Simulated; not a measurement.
## SnH$_{3}$ClF: geometry relaxation

System: SnH$_{3}$ClF, multiplicity 2.
Method: UHF/def2-SVP.

The input holds or restrains some coordinates. It belongs to a series of runs on one base structure; here: pulled along the bonds that form and break, towards end A. Figures and captions count atoms from 1; the log counts them from 0 in places.

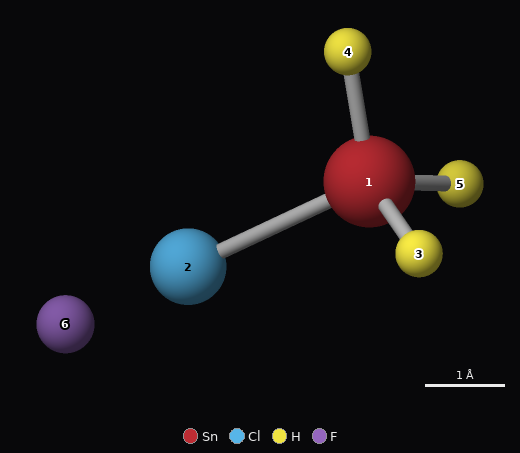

**Figure 1.** The structure as given in the input (ball-and-stick view, seen at a tilt; atoms are numbered from 1 in the order of the input). Sticks mark near contacts. Bond lengths as drawn: Cl–Sn 2.66 Å and H–Sn 1.74 Å.

### Input file
```yaml
crystal:
  periodic: [false, false, false]
  atoms:
    - { symbol: Sn, position_ang: [0.0, 0.0, 0.0] }
    - { symbol: Cl, position_ang: [0.0, 0.0, 2.66] }
    - { symbol: H, position_ang: [1.6408, 0.0, -0.5794] }
    - { symbol: H, position_ang: [-0.8195, 1.4198, -0.5794] }
    - { symbol: H, position_ang: [-0.8195, -1.4198, -0.5794] }
    - { symbol: F, position_ang: [0.0, 0.0, 4.46] }
magnetization:
  spin_polarized: true
  initial_magnetization: 1
basis:
  gaussian: { orbitals: def2-SVP }
hamiltonian:
  xc: hf
relax:
  f_tol: 0.15
  max_steps: 25
  restrain:
    - { distance: [1, 5], at: 2.7, k: 30.0 }
    - { distance: [0, 1], at: 2.41, k: 30.0 }
```

Launched with:
```bash
dft run input.yaml --threads 1 --pin off --max-ram 2048MiB --backend cpu --events-out ev --progress --plain --runs-dir out
```

### The program's output
```
The last accepted step is kept in [file] (removed where the run ends without a failure and the disk answers)
Engine: dft, x86_64-unknown-linux-gnu
Functional definition: HF
  exchange = exact_x
  correlation = 0
848 factors; integrals over basis functions are off by at most 3.0e-4 eV
mean field evaluation 1: about -21049.6800 eV, gradient 1.9e1 eV
mean field evaluation 2: about -21049.7867 eV, gradient 2.0e1 eV
mean field evaluation 4: about -21052.1220 eV, gradient 3.3e0 eV
mean field evaluation 8: about -21052.4859 eV, gradient 4.9e-1 eV
mean field evaluation 16: about -21043.7108 eV, gradient 2.7e1 eV
mean field evaluation 32: about -21049.7426 eV, gradient 2.4e0 eV
mean field -21052.49191667 eV, -773.6648080461 hartree, gradient 4.5e-5 eV, S^2 0.838154; 0 other end points of the search recorded, 0 dependent functions left out
the calculation of the forces begins
reference -21052.49191667 eV, -773.6648080461 hartree; 26, 25 occupied and 47, 48 virtual orbitals, 848 factors
relax step   1: F+E_penalty+E_count = -21052.49191667 eV  Δ(F+E_penalty+E_count) = +0.000e0 eV  max|allowed force component| = 5.725e0 eV/Å  E_restraint = 13.08750000 eV  max|allowed force component, restraints' pulls added| = 4.022e1 eV/Å  Δτ_max = 0.0000 Å  (83 SCF iters, accepted)
  distance Cl 1 - F 5 = 1.8000 Å
  distance Sn 0 - Cl 1 = 2.6600 Å
these checks for a lower state are left out or cut short: starts, cluster_reference, orbital_swaps, neighbouring_geometries, increment
848 factors; integrals over basis functions are off by at most 3.0e-4 eV
mean field -21054.07055200 eV, -773.7228218245 hartree, gradient 1.9e-5 eV, S^2 0.759832; 0 other end points of the search recorded, 0 dependent functions left out
the calculation of the forces begins
reference -21054.07055200 eV, -773.7228218245 hartree; 26, 25 occupied and 47, 48 virtual orbitals, 848 factors
relax step   2: F+E_penalty+E_count = -21054.07055200 eV  Δ(F+E_penalty+E_count) = -1.579e0 eV  max|allowed force component| = 3.458e0 eV/Å  E_restraint = 4.67608405 eV  max|allowed force component, restraints' pulls added| = 2.133e1 eV/Å  Δτ_max = 0.1948 Å  (43 SCF iters, accepted)
  distance Cl 1 - F 5 = 2.1430 Å
  distance Sn 0 - Cl 1 = 2.4488 Å
these checks for a lower state are left out or cut short: starts, cluster_reference, orbital_swaps, neighbouring_geometries, increment
849 factors; integrals over basis functions are off by at most 2.9e-4 eV
mean field evaluation 64: about -21054.6558 eV, gradient 2.5e-7 eV
mean field -21054.65575693 eV, -773.7443277089 hartree, gradient 2.5e-7 eV, S^2 0.753076; 0 other end points of the search recorded, 0 dependent functions left out
the calculation of the forces begins
reference -21054.65575693 eV, -773.7443277089 hartree; 26, 25 occupied and 47, 48 virtual orbitals, 849 factors
relax step   3: F+E_penalty+E_count = -21054.65575693 eV  Δ(F+E_penalty+E_count) = -5.852e-1 eV  max|allowed force component| = 8.177e-1 eV/Å  E_restraint = 0.66647002 eV  max|allowed force component, restraints' pulls added| = 6.578e0 eV/Å  Δτ_max = 0.1951 Å  (65 SCF iters, accepted)
  distance Cl 1 - F 5 = 2.5026 Å
  distance Sn 0 - Cl 1 = 2.3361 Å
these checks for a lower state are left out or cut short: starts, cluster_reference, orbital_swaps, neighbouring_geometries, increment
849 factors; integrals over basis functions are off by at most 3.0e-4 eV
mean field -21054.74543231 eV, -773.7476232182 hartree, gradient 8.0e-6 eV, S^2 0.752657; 0 other end points of the search recorded, 0 dependent functions left out
the calculation of the forces begins
reference -21054.74543231 eV, -773.7476232182 hartree; 26, 25 occupied and 47, 48 virtual orbitals, 849 factors
relax step   4: F+E_penalty+E_count = -21054.74543231 eV  Δ(F+E_penalty+E_count) = -8.968e-2 eV  max|allowed force component| = 8.275e-1 eV/Å  E_restraint = 0.00122032 eV  max|allowed force component, restraints' pulls added| = 7.902e-1 eV/Å  Δτ_max = 0.1681 Å  (42 SCF iters, accepted)
  distance Cl 1 - F 5 = 2.7089 Å
  distance Sn 0 - Cl 1 = 2.4088 Å
these checks for a lower state are left out or cut short: starts, cluster_reference, orbital_swaps, neighbouring_geometries, increment
849 factors; integrals over basis functions are off by at most 3.0e-4 eV
mean field -21054.75416746 eV, -773.7479442291 hartree, gradient 5.2e-6 eV, S^2 0.752642; 0 other end points of the search recorded, 0 dependent functions left out
the calculation of the forces begins
reference -21054.75416746 eV, -773.7479442291 hartree; 26, 25 occupied and 47, 48 virtual orbitals, 849 factors
relax step   5: F+E_penalty+E_count = -21054.75416746 eV  Δ(F+E_penalty+E_count) = -8.735e-3 eV  max|allowed force component| = 7.611e-1 eV/Å  E_restraint = 0.00499336 eV  max|allowed force component, restraints' pulls added| = 1.965e-1 eV/Å  Δτ_max = 0.0472 Å  (41 SCF iters, accepted)
  distance Cl 1 - F 5 = 2.7134 Å
  distance Sn 0 - Cl 1 = 2.3976 Å
these checks for a lower state are left out or cut short: starts, cluster_reference, orbital_swaps, neighbouring_geometries, increment
849 factors; integrals over basis functions are off by at most 3.0e-4 eV
mean field -21054.75924085 eV, -773.7481306728 hartree, gradient 5.4e-6 eV, S^2 0.752648; 0 other end points of the search recorded, 0 dependent functions left out
the calculation of the forces begins
reference -21054.75924085 eV, -773.7481306728 hartree; 26, 25 occupied and 47, 48 virtual orbitals, 849 factors
relax step   6: F+E_penalty+E_count = -21054.75924085 eV  Δ(F+E_penalty+E_count) = -5.073e-3 eV  max|allowed force component| = 6.872e-1 eV/Å  E_restraint = 0.00411408 eV  max|allowed force component, restraints' pulls added| = 1.889e-2 eV/Å  Δτ_max = 0.0223 Å  (41 SCF iters, accepted)
  distance Cl 1 - F 5 = 2.7098 Å
  distance Sn 0 - Cl 1 = 2.3966 Å
849 factors; integrals over basis functions are off by at most 3.0e-4 eV
mean field evaluation 96: about -21042.1167 eV, gradient 3.2e1 eV
mean field evaluation 128: about -21054.7158 eV, gradient 9.4e-2 eV
mean field evaluation 160: about -21054.6604 eV, gradient 1.1e0 eV
mean field evaluation 192: about -21048.1439 eV, gradient 3.7e0 eV
mean field evaluation 224: about -21047.7562 eV, gradient 3.8e0 eV
mean field evaluation 256: about -21054.6710 eV, gradient 1.1e-2 eV
```

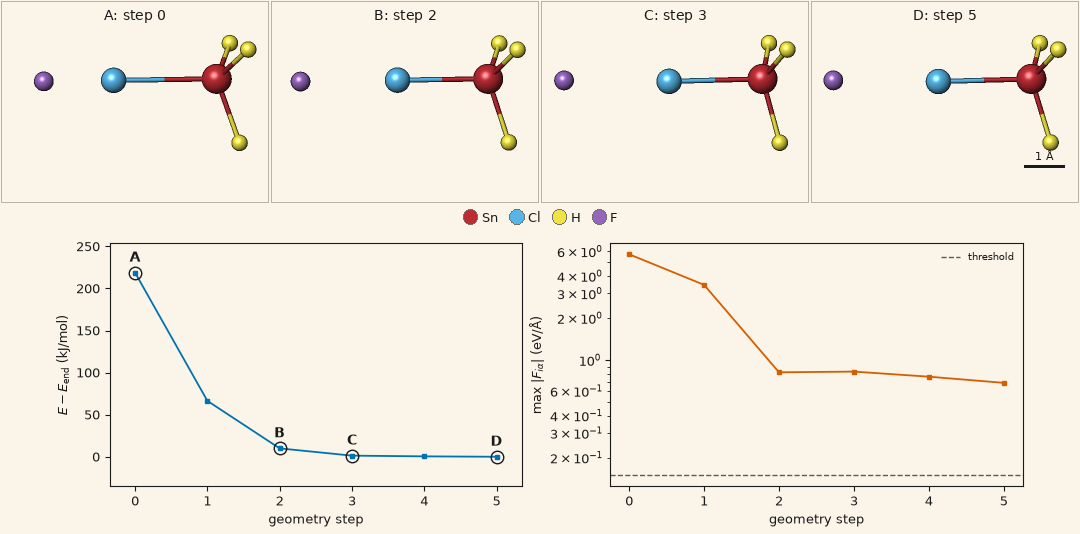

**Figure 2.** Frames of the restrained relaxation (ball-and-stick view, seen at a tilt) above the curves, on which the letters mark them (the first geometry is step 0 here and step 1 in the log).

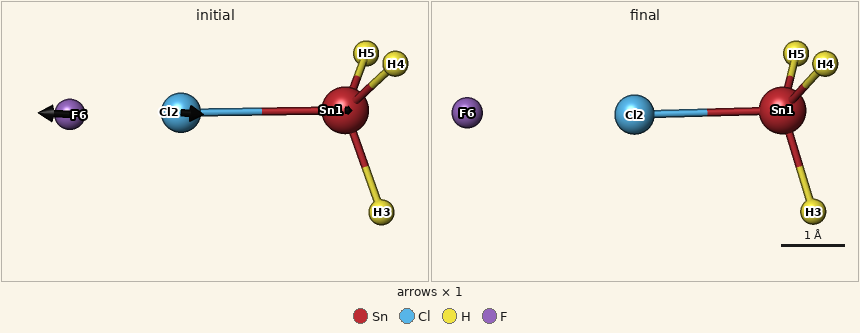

**Figure 3.** Before (left) and after (right) the restrained relaxation, at one scale (ball-and-stick view, seen at a tilt). The black arrows give the displacements, at true length. The energy falls by 218.8 kJ/mol in 5 geometry steps. Largest force component: 5.7 eV/Å at the start, 0.69 eV/Å at the end. F6 moves most after the best rigid fit: 0.53 Å. Largest moves by element: F 0.53 Å, Cl 0.38 Å, Sn 0.12 Å, H 0.03 Å. Distances before and after: Sn1–Cl2 2.660 → 2.397 Å, Sn1–H3 1.740 → 1.699 Å. Among the angles that change: Cl2–Sn1–H3 109.4° → 106.0°, H3–Sn1–H4 109.5° → 112.7°. (Atoms are counted from 1 in the order of the input.)

```
mean field -21054.75924085 eV, -773.7481306728 hartree, gradient 5.4e-6 eV, S^2 0.752648; 5 other end points of the search recorded, 0 dependent functions left out
the calculation of the forces begins
reference -21054.75924085 eV, -773.7481306728 hartree; 26, 25 occupied and 47, 48 virtual orbitals, 849 factors
Total energy: -21054.75924085 eV, -773.7481306728 hartree
Atom 0 at     0.003489    -0.000000    -0.118120 Å, force     0.002882     0.000000     0.382247 eV/Å
Atom 1 at     0.035921    -0.000000     2.278288 Å, force     0.002891    -0.000000    -0.687215 eV/Å
Atom 2 at     1.629776     0.000000    -0.609556 Å, force     0.007189    -0.000000     0.003893 eV/Å
Atom 3 at    -0.819217     1.413580    -0.578046 Å, force    -0.002538     0.006285     0.005570 eV/Å
Atom 4 at    -0.819217    -1.413580    -0.578046 Å, force    -0.002538    -0.006285     0.005570 eV/Å
Atom 5 at    -0.028952     0.000000     4.987281 Å, force    -0.007885     0.000000     0.289936 eV/Å
Dipole moment:    -0.008317    -0.000000    -0.680039 e Å
```

### Trajectory as extended XYZ (Å, eV, eV/Å), 6 frames, from step=1 to step=6
```
6
Properties=species:S:1:pos:R:3:forces:R:3 step=1 energy=-21052.49192
Sn    0.0000    0.0000    0.0000    0.0176   0.0000   0.0487
Cl    0.0000    0.0000    2.6600   -0.0001   0.0000  -5.7250
H     1.6408    0.0000   -0.5794   -0.4386   0.0000   0.4338
H    -0.8195    1.4198   -0.5794    0.2106  -0.3646   0.4284
H    -0.8195   -1.4198   -0.5794    0.2106   0.3646   0.4284
F     0.0000    0.0000    4.4600    0.0000   0.0000   4.3858
6
Properties=species:S:1:pos:R:3:forces:R:3 step=2 energy=-21054.07055
Sn    0.0003    0.0000    0.0163    0.0077   0.0000  -0.1359
Cl    0.0000    0.0000    2.4652    0.0002   0.0000  -3.4579
H     1.6315    0.0000   -0.5692   -0.3550   0.0000   0.4054
H    -0.8150    1.4120   -0.5693    0.1736  -0.2998   0.4027
H    -0.8150   -1.4120   -0.5693    0.1736   0.2998   0.4027
F     0.0000    0.0000    4.6082    0.0000   0.0000   2.3830
6
Properties=species:S:1:pos:R:3:forces:R:3 step=3 energy=-21054.65576
Sn    0.0003    0.0000   -0.0354    0.0060   0.0000  -0.8177
Cl    0.0000    0.0000    2.3006    0.0001   0.0000  -0.2298
H     1.6275    0.0000   -0.5621   -0.0968   0.0000   0.1317
H    -0.8130    1.4087   -0.5623    0.0454  -0.0777   0.1296
H    -0.8130   -1.4087   -0.5623    0.0454   0.0777   0.1296
F     0.0000    0.0000    4.8033    0.0000   0.0000   0.6566
6
Properties=species:S:1:pos:R:3:forces:R:3 step=4 energy=-21054.74543
Sn    0.0033    0.0000   -0.1478   -0.0055   0.0000   0.8275
Cl    0.0323    0.0000    2.2608    0.0055   0.0000  -0.7518
H     1.6358    0.0000   -0.5887    0.0818   0.0000  -0.1219
H    -0.8211    1.4199   -0.5558   -0.0373   0.0590  -0.1216
H    -0.8211   -1.4199   -0.5558   -0.0373  -0.0590  -0.1216
F    -0.0276    0.0000    4.9691   -0.0072   0.0000   0.2893
6
Properties=species:S:1:pos:R:3:forces:R:3 step=5 energy=-21054.75417
Sn    0.0036    0.0000   -0.1006    0.0031   0.0000   0.1746
Cl    0.0354    0.0000    2.2968    0.0005   0.0000  -0.7611
H     1.6235    0.0000   -0.6273   -0.0212   0.0000   0.0985
H    -0.8164    1.4076   -0.5984    0.0126  -0.0155   0.1008
H    -0.8164   -1.4076   -0.5984    0.0126   0.0155   0.1008
F    -0.0279    0.0000    5.0095   -0.0076   0.0000   0.2864
6
Properties=species:S:1:pos:R:3:forces:R:3 step=6 energy=-21054.75924
Sn    0.0035    0.0000   -0.1181    0.0029   0.0000   0.3822
Cl    0.0359    0.0000    2.2783    0.0029   0.0000  -0.6872
H     1.6298    0.0000   -0.6096    0.0072   0.0000   0.0039
H    -0.8192    1.4136   -0.5780   -0.0025   0.0063   0.0056
H    -0.8192   -1.4136   -0.5780   -0.0025  -0.0063   0.0056
F    -0.0290    0.0000    4.9873   -0.0079   0.0000   0.2899
```

### Results in brief

| quantity | value |
| --- | --- |
| outcome | converged under the restraints of the input |
| total energy | −21054.7592 eV |
| mean-field energy | −21054.7592 eV |
| ⟨S²⟩ | 0.753 |
| largest force (length of the vector) at the end, held atoms and coordinates included | 0.687 eV/Å |
| hardware | 1 thread of AMD EPYC (Zen 3), 32 GiB of memory available, shared host |
| wall time | 22 s |
| peak memory | 0.2 GiB |
